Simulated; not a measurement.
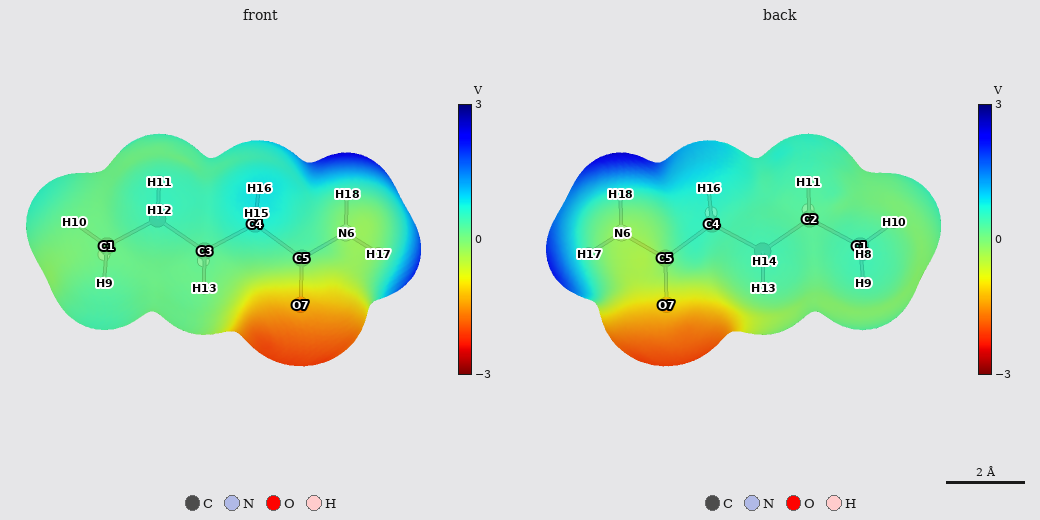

C5H11NO (SMILES CCCCC(N)=O). The electrostatic potential painted on the density surface at 0.002 e/bohr³, seen from the front and from behind; the colour scale runs from red (negative) to blue (positive).

Geometry: PBE0-D4/def2-TZVP.

Method: RKS PBE0-D4/def2-TZVPP.

Input

```
crystal:
  periodic: [false, false, false]
  atoms:
    - {symbol: C, position_ang: [2.049652, -1.513419, -1.328629]}
    - {symbol: C, position_ang: [0.973038, -1.310967, -0.276909]}
    - {symbol: C, position_ang: [0.349752, 0.073172, -0.334572]}
    - {symbol: C, position_ang: [-0.731719, 0.275385, 0.710020]}
    - {symbol: C, position_ang: [-1.249369, 1.698638, 0.747615]}
    - {symbol: N, position_ang: [-2.542426, 1.831146, 1.138820]}
    - {symbol: O, position_ang: [-0.559564, 2.657024, 0.471692]}
    - {symbol: H, position_ang: [1.643367, -1.389345, -2.336283]}
    - {symbol: H, position_ang: [2.856700, -0.785618, -1.208782]}
    - {symbol: H, position_ang: [2.488910, -2.511661, -1.267795]}
    - {symbol: H, position_ang: [0.192235, -2.071205, -0.399647]}
    - {symbol: H, position_ang: [1.397924, -1.473355, 0.720822]}
    - {symbol: H, position_ang: [1.115412, 0.840888, -0.195369]}
    - {symbol: H, position_ang: [-0.071912, 0.246709, -1.330958]}
    - {symbol: H, position_ang: [-0.327204, 0.062576, 1.707665]}
    - {symbol: H, position_ang: [-1.557417, -0.427715, 0.556834]}
    - {symbol: H, position_ang: [-2.919017, 2.757230, 1.242664]}
    - {symbol: H, position_ang: [-3.108364, 1.040517, 1.382811]}
basis:
  gaussian: {orbitals: def2-TZVPP}
hamiltonian: {xc: pbe0, dispersion: d4}
output: {orbitals: {seedname: orbitals}}
```

Command:

```sh
dft run in.yaml --threads 2 --pin off --events-out ev --progress --plain --max-ram 32768MiB --backend cuda --devices 0, --max-vram 18GiB
```

Where is the surface potential most negative and most positive?

The most negative region (about −2.1 V, or −48 kcal/mol for a unit charge) lies over O7, the most positive (about +2.4 V, or +55 kcal/mol for a unit charge) over H18. O7 is a likely acceptor of a hydrogen bond.

Run time: the PBE0-D4/def2-TZVPP single point behind this (18 atoms in its input) took 14 s of wall time on one NVIDIA H100 GPU, with 2 threads of AMD EPYC 7R13. The host and GPU were shared, so the time is rough. The program was a development build.
